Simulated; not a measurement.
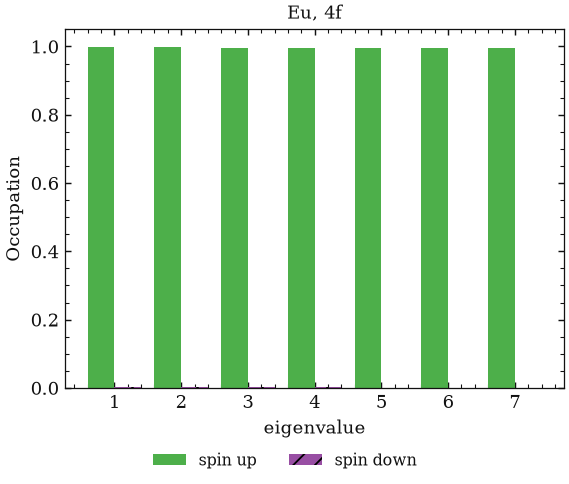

Eigenvalues of the local occupation matrix of the f shell (Löwdin-orthogonalised atomic projectors).

System: EuHg2, space group P6/mmm (No. 191), 3 atoms in the cell, AlB2 type.

```cif
data_structure
_symmetry_space_group_name_H-M 'P6/mmm'
_symmetry_Int_Tables_number 191
_cell_length_a 4.3886
_cell_length_b 4.3886
_cell_length_c 4.7518
_cell_angle_alpha 90.000
_cell_angle_beta 90.000
_cell_angle_gamma 120.000
_cell_volume 79.26
loop_
_atom_site_label
_atom_site_type_symbol
_atom_site_symmetry_multiplicity
_atom_site_Wyckoff_symbol
_atom_site_fract_x
_atom_site_fract_y
_atom_site_fract_z
_atom_site_occupancy
Eu1 Eu 1 a 0.00000 0.00000 0.00000 1
Hg1 Hg 2 d 0.33333 0.66667 0.50000 1
```

Level of theory: DFT LDA+U, scalar-relativistic, plane waves, PAW, Ueff = 5 eV on Eu f, spin-polarised, 4×4×3 k mesh, 420 eV cutoff, Gaussian smearing of 0.05 eV.

Question: How many states of the shell are filled, counting eigenvalues over 0.6?

Answer: Counting eigenvalues over 0.6 as filled, Eu has 7 filled f states (f⁷), 7 up and 0 down; the eigenvalues sum to 7.0.

The k mesh is coarse for this system. The cell is at 9 GPa in this functional. Spin-orbit coupling is left out, which matters for Hg and Eu. Open shells can settle in several states, and this one need not be the lowest.

Run time: the LDA+U single point behind this (3 atoms in its input) took 3 s of wall time on 4 threads of Arm Neoverse V1, with a peak memory of 0.4 GiB. Launch command: `dft run input.yaml --threads 4 --pin off --max-ram 9216MiB --backend cpu --events-out ev --progress --plain --runs-dir out`. The host was shared, so the time is rough. The program was a development build.
